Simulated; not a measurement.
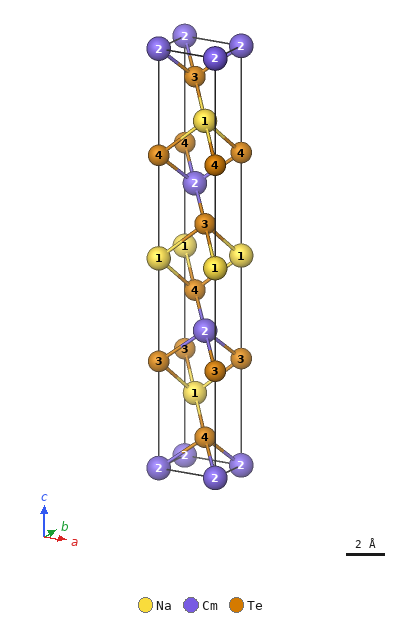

Fig. 1: The structure (ball-and-stick view of the cell 3 times as large as that of the calculation, set on its symmetry axes, seen slightly off an axis; atoms are numbered from 1 in the order of the input). Near neighbours in the crystal (not all of them lie inside the picture): Na has 6 Te at 3.28 Å; Cm has 6 Te at 3.16 Å; Te has 3 Cm at 3.16 Å and 3 Na at 3.28 Å.

# Single-point calculation, with input and output: NaCmTe2

NaCmTe2 (R-3m, 4 atoms in the cell), set up with DFT, PBE, plane waves, PAW, Ueff = 4 eV on Cm f.

The structure was built on a prototype by a generator; it need not be a known phase. Figures and captions count atoms from 1; the log counts them from 0 in places.

## Input file
```yaml
crystal:
  lattice:
    - [2.257878332716, 1.303586663191, 7.5765226246]
    - [-2.257878332716, 1.303586663191, 7.5765226246]
    - [0.0, -2.607173326382, 7.5765226246]
  atoms:
    - { symbol: Na, position: [0.5, 0.5, 0.5] }
    - { symbol: Cm, position: [0.0, 0.0, 0.0], spin: 7.0 }
    - { symbol: Te, position: [0.2543893216, 0.2543893216, 0.2543893216] }
    - { symbol: Te, position: [0.7456106784, 0.7456106784, 0.7456106784] }
basis:
  ecutwfc: "400 K"
  ecutrho_ratio: 4
kpoints:
  mp_grid: { grid: [6, 6, 6] }
hamiltonian:
  xc: pbe
  hubbard: { sites: [{ species: Cm, l: f, u_eff: 4.0 }] }
scf:
  occupations: { method: gaussian, width: 0.05 }
  max_iter: 60
output:
  forces: true
  stress: true
magnetization:
  spin_polarized: true
```

Hardware: 2 threads of Intel Xeon (Granite Rapids), 64 GiB of memory available, shared host.

Run as:
```bash
dft run input.yaml --threads 2 --pin off --max-ram 3072MiB --backend cpu --events-out ev --progress --plain --runs-dir out
```

## What the program printed
```
Error: inconsistent input (basis.ecutwfc, kpoints): the smallest per-k basis holds n_pw = 0 plane waves (k-point 1, counted from 0 among those solved) but the deck needs at least 33 band(s) per channel, and no run solves more bands than the smallest per-k basis has plane waves; raise basis.ecutwfc until the smallest per-k basis, which caps the automatic band count, holds at least 33 plane waves
```

## Outcome

```tsv
quantity	value
outcome	refused by the program
space group (tolerance 0.01 Å)	R-3m (166)
```

## What went wrong

A setting was made wrong on purpose: a cutoff in the wrong unit (`basis.ecutwfc`). The program refused the input: “inconsistent input (basis.ecutwfc, kpoints): the smallest per-k basis holds n_pw = 0 plane waves (k-point 1, counted from 0 among those solved) but the deck needs at least 33 band(s) per channel, and no run solves more bands than the smallest per-k basis has plane waves …”

The run behind this (4 atoms in its input) lasted 0.1 s of wall time on 2 threads of Intel Xeon 6975P-C (Granite Rapids). The machine was shared, and the program was a development build.
